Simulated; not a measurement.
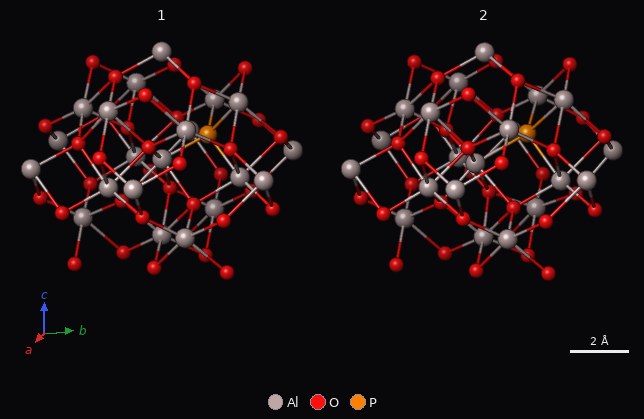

Two geometries of a defect cell of composition Al₄₈O₇₁P (cell charge −1), drawn at one scale. One is the start of a relaxation, the other its converged end. The picture is a ball-and-stick view of the atoms within 5.0 Å of the atom that moves most (axes of the cell of the calculation (origin shifted)), seen slightly off an axis.

The calculation used an electronic-structure code, DFT, PBEsol, PAW, plane waves. Set-up: plane-wave cutoff 420 eV; k-point mesh 1 × 1 × 1; mesh shifted by (0.25, 0.25, 0.25); no spin polarisation; atoms relaxed in a fixed cell; force threshold 0.03 eV/Å; at most 80 steps.

Which one is relaxed?

Answer. Structure 2 is the relaxed one. The atom that moves furthest is an Al atom (0.34 Å along [0 −3 −1]). Largest moves by element: Al 0.34 Å, O 0.18 Å, P 0.14 Å. The cell doesn't change. Near-neighbour distances that change, for instance: Al–P 1.815 → 2.093 Å, Al–O 2.021 → 1.817 Å, Al–P 1.975 → 2.172 Å, Al–P 1.898 → 2.093 Å. Bond angles that change, for instance: O–Al–O 88.8° → 99.0°, O–Al–P 102.9° → 93.4°, O–Al–O 88.7° → 97.6°. The energy falls by 5.425 eV per cell of the calculation in 5 geometry steps. The largest force component goes from 9.3 to 0.016 eV/Å. Cost: 100 s on 7 threads of Arm Neoverse-V2, peak memory 2.5 GiB.

Limits of the set-up: the cell is charged, on a uniform background, and energies carry no finite-size correction.
